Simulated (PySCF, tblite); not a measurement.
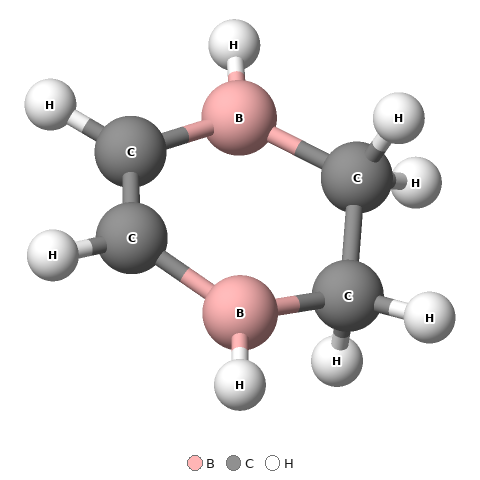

Structure of C₄H₈B₂, SMILES B1C=CBCC1.

Vertical TDDFT excitations, CAM-B3LYP/def2-SVPD, PySCF, at a GFN2-xTB geometry (a minimum by its frequencies), gas phase.

Predict the low-lying singlet excitations and the spectrum.

Answer. The lowest singlet lies at 4.01 eV (309 nm, f = 0.001); the brightest of the first 8 is S4 at 5.53 eV (224 nm), f = 0.131, mainly HOMO−1 → LUMO (53 %). No singlet lies below 3.1 eV (beyond 400 nm), so at this level no vertical transition falls in the visible.


| state | E (eV) | λ (nm) | f | main character |
| --- | --- | --- | --- | --- |
| S1 | 4.01 | 309 | 0.001 | HOMO → LUMO (95 %) |
| S2 | 4.67 | 266 | 0.001 | HOMO−2 → LUMO (94 %) |
| S3 | 5.33 | 233 | 0.083 | HOMO−3 → LUMO (49 %) |
| S4 | 5.53 | 224 | 0.131 | HOMO−1 → LUMO (53 %) |
| S5 | 5.88 | 211 | 0.004 | HOMO−4 → LUMO (45 %) |
| S6 | 6.53 | 190 | 0.024 | HOMO → LUMO+1 (53 %) |
| S7 | 7.05 | 176 | 0.008 | HOMO−5 → LUMO (58 %) |
| S8 | 7.10 | 175 | 0.006 | HOMO−2 → LUMO+1 (81 %) |

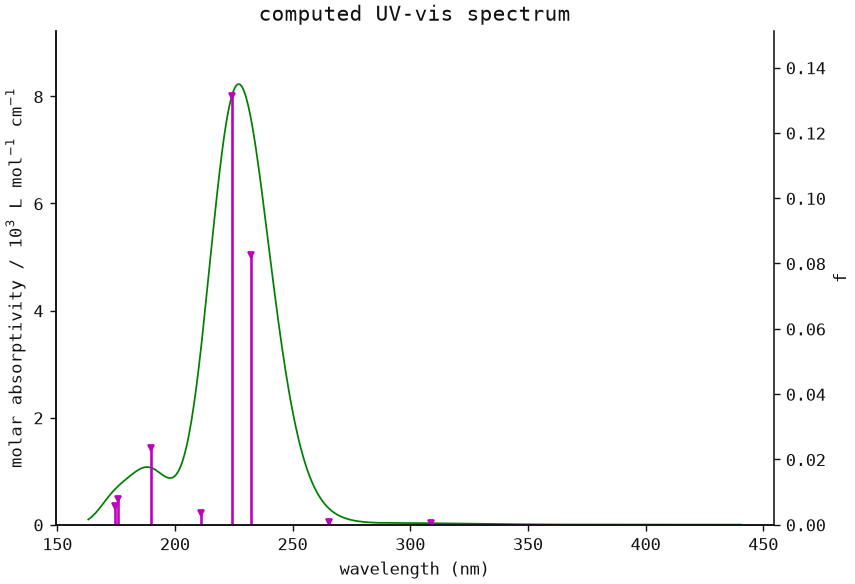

The lowest 8 singlet states are shown; each is broadened by a Gaussian of 1/e half-width 0.40 eV. Sticks give oscillator strengths (right axis).

Note: the tight-binding geometry is rougher than a DFT one and adds to the error; one conformer of a flexible molecule; core orbitals are frozen in the response.

Wall-clock with 14 atoms in the input: TDDFT CAM-B3LYP/def2-SVPD in PySCF, 46 s, on one thread of Arm Neoverse N1. Time covers all that its run computed. The hosts were shared, so times are rough.
